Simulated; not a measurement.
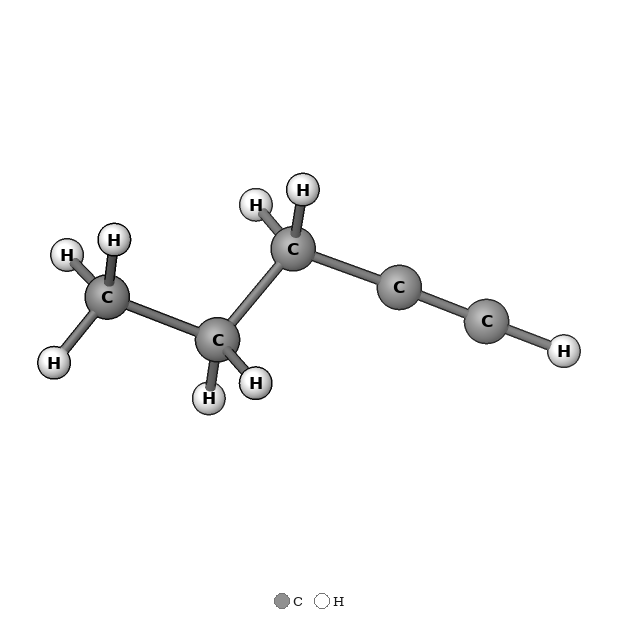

The picture shows the input geometry.

Input file:

```yaml
crystal:
  periodic: [false, false, false]
  atoms:
    - {symbol: C, position_ang: [-1.817377, 2.126106, 1.130036]}
    - {symbol: C, position_ang: [-0.977637, 1.282081, 0.975131]}
    - {symbol: C, position_ang: [0.028679, 0.258037, 0.756440]}
    - {symbol: C, position_ang: [0.032203, -0.286278, -0.672324]}
    - {symbol: C, position_ang: [1.092409, -1.353525, -0.871558]}
    - {symbol: H, position_ang: [-2.559769, 2.874698, 1.273343]}
    - {symbol: H, position_ang: [-0.137479, -0.564136, 1.462051]}
    - {symbol: H, position_ang: [1.016298, 0.669366, 0.994937]}
    - {symbol: H, position_ang: [0.193778, 0.543635, -1.366068]}
    - {symbol: H, position_ang: [-0.959072, -0.688686, -0.899451]}
    - {symbol: H, position_ang: [1.084185, -1.733233, -1.895241]}
    - {symbol: H, position_ang: [2.093081, -0.960283, -0.671336]}
    - {symbol: H, position_ang: [0.931001, -2.202482, -0.201261]}
basis:
  gaussian: {orbitals: "6-31G*"}
hamiltonian: {xc: {name: PBE}}
md: {timestep: 0.5 fs, n_steps: 20, ensemble: nvt_langevin, temperature: 1500, initial_velocities: maxwell_boltzmann, friction: 0.01, seed: 625}
```

It was started with:

```sh
dft run in.yaml --threads 4 --pin off --events-out ev --progress --plain --max-ram 10444MiB
```

Result (its end):

```
mean field -5304.87650923 eV, -194.9506159396 hartree, gradient 2.7e-5 eV, S^2 0.000000; 1 other end points of the search recorded, 0 dependent functions left out
the calculation of the forces begins
reference -5304.87653443 eV, -194.9506168659 hartree; 19, 19 occupied and 72, 72 virtual orbitals, 1179 factors
md step    20: t =    10.00 fs  T =   822.8 K  F+E_penalty+E_count = -5304.87650923 eV  E_kin = 1.382652 eV  (30 SCF iters)
Total energy: -5304.87653443 eV, -194.9506168659 hartree
Atom 0 at    -1.864624     2.149802     1.122664 Å, force     1.037114    -1.170488     0.211276 eV/Å
Atom 1 at    -0.974149     1.291817     1.018553 Å, force    -2.741996     0.961860    -0.134234 eV/Å
Atom 2 at     0.026657     0.319859     0.711246 Å, force     0.558152    -3.678021     2.311773 eV/Å
Atom 3 at     0.071756    -0.356455    -0.649485 Å, force    -0.772272     2.883802    -2.460907 eV/Å
Atom 4 at     1.124001    -1.352657    -0.884784 Å, force     2.703201     1.752219     4.161604 eV/Å
Atom 5 at    -2.697130     2.781343     1.405287 Å, force     0.307353    -0.027398    -0.173051 eV/Å
Atom 6 at     0.095921    -0.772747     1.441719 Å, force    -0.797608     2.974547    -1.065423 eV/Å
Atom 7 at     0.903881     0.821445     1.090793 Å, force     1.534874    -0.000769    -0.516485 eV/Å
Atom 8 at     0.156229     0.484913    -1.478356 Å, force    -0.308376    -1.288553     1.187215 eV/Å
Atom 9 at    -0.840482    -0.918297    -0.879338 Å, force    -0.782921     0.483538     0.314527 eV/Å
Atom 10 at     1.018220    -1.840514    -1.748080 Å, force    -0.371769    -2.013888    -4.066876 eV/Å
Atom 11 at     2.149651    -0.917812    -0.785556 Å, force    -0.264213    -0.129181    -0.366165 eV/Å
Atom 12 at     1.098357    -2.090999    -0.092430 Å, force    -0.101539    -0.747667     0.596745 eV/Å
Dipole moment:     0.088466    -0.127197    -0.055019 e Å
```

The calculation finished and met its thresholds.

A run of the calculation behind this (13 atoms in its input) took 20 s (wall time) on 4 threads of Arm Neoverse V1. The host was shared, so the time is rough. The program was a development build.
